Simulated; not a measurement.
# NbSi2N4 monolayer: dipole of the cell against applied field, fitted and tested on a withheld row

System: NbSi2N4 monolayer, 4 N, 2 Si and 1 Nb in the cell. Cell as run: a = 2.950, b = 2.950, c = 25.016 Å, angles 90.0, 90.0, 120.0°, 7 atoms. From the study “NbSi2N4 monolayer in a perpendicular field”.

Method: plane-wave DFT, PBE-D3(BJ), built-in PAW; response to a field along the normal, atoms held. The program's warnings: xc potential rough in thin density. There is no gap over 0.03 eV, with or without the field. For an open d or f shell that can be the fault of a semilocal functional without a Hubbard term. Spin-orbit coupling is left out. The outer anions sit over the metal atoms, one of several polytypes of such layers and not the lowest for every compound.

Results; the value marked ? is withheld:

| applied field (V/Å) | dipole of the cell (e·Å) |
| --- | --- |
| -0.05 | ? |
| 0 | 0.0000 |
| 0.05 | 0.0166 |
| 0.1 | 0.0332 |
| 0.2 | 0.0663 |
| 0.3 | 0.0995 |

Q: Fit the rows given and predict the dipole of the cell at applied field = -0.05 V/Å.

**Law.** In a weak field the induced dipole is proportional to the field, so the points should lie on a straight line whose intercept is the permanent dipole. In symbols, p = c0 + c1 F, with dipole of the cell in e·Å.

**Fit.** Least squares on 5 rows: the means are 0.13 for F and 0.04312 for the value; the sums about the means are Sxx = 0.058 and Sxy = 0.019232. So c1 = Sxy/Sxx = 0.331586 and c0 = 0.04312 − c1 × 0.13 = 1.3793e-5.

| applied field (V/Å) | computed | fit | computed − fit |
| --- | --- | --- | --- |
| 0 | 0.0000 | 0.00001 | -0.00001 |
| 0.05 | 0.0166 | 0.01659 | 0.00001 |
| 0.1 | 0.0332 | 0.03317 | 0.00003 |
| 0.2 | 0.0663 | 0.06633 | -0.00003 |
| 0.3 | 0.0995 | 0.09949 | 0.00001 |

The slope, 0.332 e Å²/V, is the response of the cell; times 14.40 eV Å it is a polarisability volume α of 4.77 Å³. Over the cell's area of 7.538 Å², 4πα/A = 7.96 Å, which in a slab model is d (1 − 1/ε).

**Prediction.** At applied field = -0.05 V/Å the law predicts -0.01657 e·Å. The computed value is -0.0166 e·Å, within one unit of its last digit of the prediction. The row lies beyond the fitted rows, so this is an extrapolation. The miss is of the size of the rounding of the printed values.

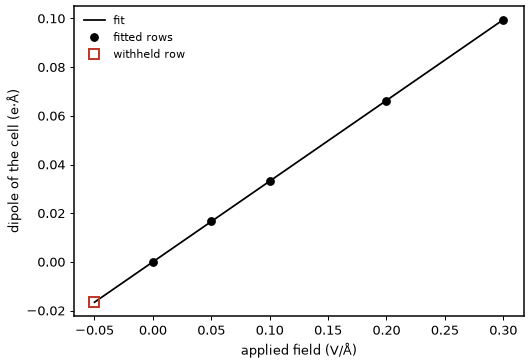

The rows, the fitted law and the withheld row.

Wall times in the study that this comes from, which may hold more runs than are used here (PBE-D3(BJ), spin-polarised, NbSi2N4, 7 atoms, k-mesh 18×18×1, cutoff 420 eV), all on 4 threads of Intel Xeon 6975P-C (Granite Rapids), shared host:

| run | runs | wall time |
| --- | --- | --- |
| SCF, bands and DOS | 2 | 25 to 26 s each |
| SCF and bands | 4 | 13 to 14 s each |

[Hosts, paths, dates, database ids (printed as entryN), source tags and the programs' standing remarks are cut or masked in the printed files.]

[Maps of the electrostatic potential energy from the program leave out the sawtooth potential of an applied field or a dipole correction, so their vacuum need not be flat; planar profiles and work functions include it.]
